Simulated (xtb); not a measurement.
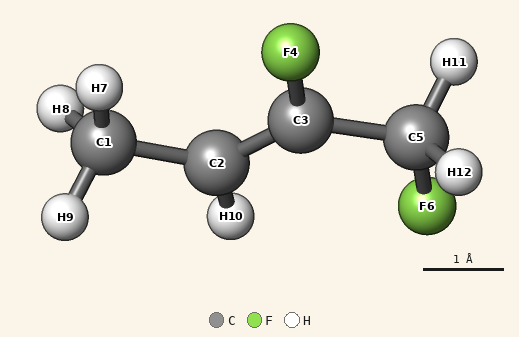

*The structure (ball-and-stick view, seen at a tilt; atoms are numbered from 1 in the order of the input).*

**Frequency calculation, with input and output: C₄H₆F₂ (part 1 of 2)**

The run: frequency calculation of C₄H₆F₂, SMILES CC=C(F)CF. Method and program: GFN2-xTB (xtb 6.7.1).

The geometry was optimised with GFN2-xTB.

What the program printed
```
* xtb version 6.7.1
   ID    Z sym.   atoms
    1    6 C      1-3, 5
    2    9 F      4, 6
    3    1 H      7-12

           -------------------------------------------------
          |                Calculation Setup                |
           -------------------------------------------------

          program call               : xtb --hess -I xtb.inp -- input.xyz
          coordinate file            : input.xyz
          omp threads                :                     1

           -------------------------------------------------
          |                 G F N 2 - x T B                 |
           -------------------------------------------------

      * Hamiltonian:
        H0-scaling (s, p, d)           1.850000    2.230000    2.230000
        zeta-weighting                 0.500000
      * Dispersion:
        s8                             2.700000
        a1                             0.520000
        a2                             5.000000
        s9                             5.000000
      * Repulsion:
        kExp                           1.500000    1.000000
        rExp                           1.000000
      * Coulomb:
        alpha                          2.000000
        third order                    shell-resolved
        anisotropic                    true
        a3                             3.000000
        a5                             4.000000
        cn-shift                       1.200000
        cn-exp                         4.000000
        max-rad                        5.000000

          ...................................................
          :                      SETUP                      :
          :.................................................:
          :  # basis functions                  30          :
          :  # atomic orbitals                  30          :
          :  # shells                           18          :
          :  # electrons                        36          :
          :  max. iterations                   250          :
          :  Hamiltonian                  GFN2-xTB          :
          :  restarted?                      false          :
          :  GBSA solvation                  false          :
          :  PC potential                    false          :
          :  electronic temp.          300.0000000     K    :
          :  accuracy                    1.0000000          :
          :  -> integral cutoff          0.2500000E+02      :
          :  -> integral neglect         0.1000000E-07      :
          :  -> SCF convergence          0.1000000E-05 Eh   :
          :  -> wf. convergence          0.1000000E-03 e    :
          :  Broyden damping             0.4000000          :
          :  net charge                          0          :
          :  unpaired electrons                  0          :
          ...................................................

 iter      E             dE          RMSdq      gap      omega  full diag
   1    -21.2312293 -0.212312E+02  0.426E+00    5.34       0.0  T
   2    -21.2551298 -0.239005E-01  0.267E+00    5.16       1.0  T
   3    -21.2514885  0.364126E-02  0.156E+00    5.19       1.0  T
   4    -21.2658542 -0.143657E-01  0.454E-01    5.15       1.0  T
   5    -21.2665045 -0.650328E-03  0.892E-02    5.15       1.0  T
   6    -21.2665131 -0.857568E-05  0.378E-02    5.15       1.0  T
   7    -21.2665140 -0.880523E-06  0.111E-02    5.15       2.6  T
   8    -21.2665141 -0.113234E-06  0.224E-03    5.15      12.9  T
   9    -21.2665141 -0.146623E-07  0.769E-04    5.15      37.5  T
  10    -21.2665141 -0.749193E-09  0.197E-04    5.15     146.5  T

   *** convergence criteria satisfied after 10 iterations ***

         #    Occupation            Energy/Eh            Energy/eV
      -------------------------------------------------------------
         1        2.0000           -0.8241284             -22.4257
       ...           ...                  ...                  ...
        12        2.0000           -0.4982662             -13.5585
        13        2.0000           -0.4955536             -13.4847
        14        2.0000           -0.4927790             -13.4092
        15        2.0000           -0.4720191             -12.8443
        16        2.0000           -0.4615444             -12.5593
        17        2.0000           -0.4550821             -12.3834
        18        2.0000           -0.4096016             -11.1458 (HOMO)
        19                         -0.2203502              -5.9960 (LUMO)
        20                         -0.0035872              -0.0976
        21                          0.0532238               1.4483
        22                          0.0963655               2.6222
        23                          0.1365920               3.7169
       ...                                ...                  ...
        30                          0.6224855              16.9387
      -------------------------------------------------------------
                  HL-Gap            0.1892514 Eh            5.1498 eV
             Fermi-level           -0.3149759 Eh           -8.5709 eV

 SCC (total)                   0 d,  0 h,  0 min,  0.013 sec
 SCC setup                      ...        0 min,  0.000 sec (  1.209%)
 Dispersion                     ...        0 min,  0.000 sec (  0.772%)
 classical contributions        ...        0 min,  0.000 sec (  0.277%)
 integral evaluation            ...        0 min,  0.002 sec ( 14.129%)
 iterations                     ...        0 min,  0.006 sec ( 46.424%)
 molecular gradient             ...        0 min,  0.005 sec ( 35.214%)
 printout                       ...        0 min,  0.000 sec (  1.783%)

         :::::::::::::::::::::::::::::::::::::::::::::::::::::
         ::                     SUMMARY                     ::
         :::::::::::::::::::::::::::::::::::::::::::::::::::::
         :: total energy             -21.061648962798 Eh    ::
         :: gradient norm              0.000016070039 Eh/a0 ::
         :: HOMO-LUMO gap              5.149791967223 eV    ::
         ::.................................................::
         :: SCC energy               -21.266509900516 Eh    ::
         :: -> isotropic ES            0.025504477141 Eh    ::
         :: -> anisotropic ES         -0.000193163495 Eh    ::
         :: -> anisotropic XC         -0.002232729816 Eh    ::
         :: -> dispersion             -0.005584895283 Eh    ::
         :: repulsion energy           0.204860937718 Eh    ::
         :: add. restraining           0.000000000000 Eh    ::
         :: total charge              -0.000000000000 e     ::
         :::::::::::::::::::::::::::::::::::::::::::::::::::::

           -------------------------------------------------
          |                Numerical Hessian                |
           -------------------------------------------------
step length          :   0.00500
SCC accuracy         : 100.00000
Hessian scale factor :   1.00000
frozen atoms in %    :   0.00000    0
RMS gradient         :   0.00002
estimated CPU  time      0.01 min

writing file <hessian>.

 projected vibrational frequencies (cm⁻¹)
eigval :       -0.00    -0.00    -0.00     0.00     0.00     0.00
eigval :       68.09   142.54   171.48   217.02   273.16   437.68
eigval :      459.92   585.92   830.92   832.77   959.81  1002.31
eigval :     1037.98  1068.01  1130.40  1162.20  1182.63  1258.61
eigval :     1323.86  1402.14  1424.24  1467.80  1476.10  1756.71
eigval :     2910.36  2925.13  3007.26  3018.54  3053.86  3098.39
           -------------------------------------------------
          |                Property Printout                |
           -------------------------------------------------

    * Orbital Energies and Occupations

         #    Occupation            Energy/Eh            Energy/eV
      -------------------------------------------------------------
         1        2.0000           -0.8241273             -22.4256
       ...           ...                  ...                  ...
         6        2.0000           -0.5801666             -15.7871
         7        2.0000           -0.5649152             -15.3721
         8        2.0000           -0.5649082             -15.3719
         9        2.0000           -0.5532455             -15.0546
        10        2.0000           -0.5261744             -14.3179
        11        2.0000           -0.5254395             -14.2979
        12        2.0000           -0.4982653             -13.5585
        13        2.0000           -0.4955541             -13.4847
        14        2.0000           -0.4927792             -13.4092
        15        2.0000           -0.4720178             -12.8443
        16        2.0000           -0.4615445             -12.5593
        17        2.0000           -0.4550817             -12.3834
        18        2.0000           -0.4096013             -11.1458 (HOMO)
        19                         -0.2203497              -5.9960 (LUMO)
        20                         -0.0035862              -0.0976
        21                          0.0532246               1.4483
        22                          0.0963664               2.6223
        23                          0.1365928               3.7169
        24                          0.1552229               4.2238
        25                          0.1703687               4.6360
        26                          0.1824633               4.9651
        27                          0.2122389               5.7753
        28                          0.2269249               6.1749
        29                          0.3705065              10.0820
        30                          0.6224862              16.9387
      -------------------------------------------------------------
                  HL-Gap            0.1892516 Eh            5.1498 eV
             Fermi-level           -0.3149755 Eh           -8.5709 eV

     #   Z          covCN         q      C6AA      α(0)
     1   6 C        3.756    -0.103    22.518     6.766
     2   6 C        2.888    -0.048    29.190     8.858
     3   6 C        2.747     0.139    24.959     8.180
     4   9 F        0.787    -0.233    11.582     4.020
     5   6 C        3.611     0.102    19.382     6.357
     6   9 F        0.784    -0.245    11.716     4.043
     7   1 H        0.925     0.060     2.199     2.319
     8   1 H        0.925     0.056     2.242     2.341
     9   1 H        0.925     0.056     2.242     2.341
    10   1 H        0.926     0.068     2.107     2.270
    11   1 H        0.924     0.074     2.041     2.234
    12   1 H        0.924     0.074     2.041     2.234

 Mol. C6AA /au·bohr⁶  :       1221.232594
 Mol. C8AA /au·bohr⁸  :      26571.949728
 Mol. α(0) /au        :         51.964142

Wiberg/Mayer (AO) data.
largest (>0.10) Wiberg bond orders for each atom

 ---------------------------------------------------------------------------
     #   Z sym  total        # sym  WBO       # sym  WBO       # sym  WBO
```

The xtb run behind this (12 atoms in its input) took 0.84 s (wall time) on one thread of Intel Xeon at 2.5 GHz (Skylake/Cascade Lake). Command: `xtb --hess -I xtb.inp -- input.xyz | tee run.log`. The host was shared, so the time is rough.
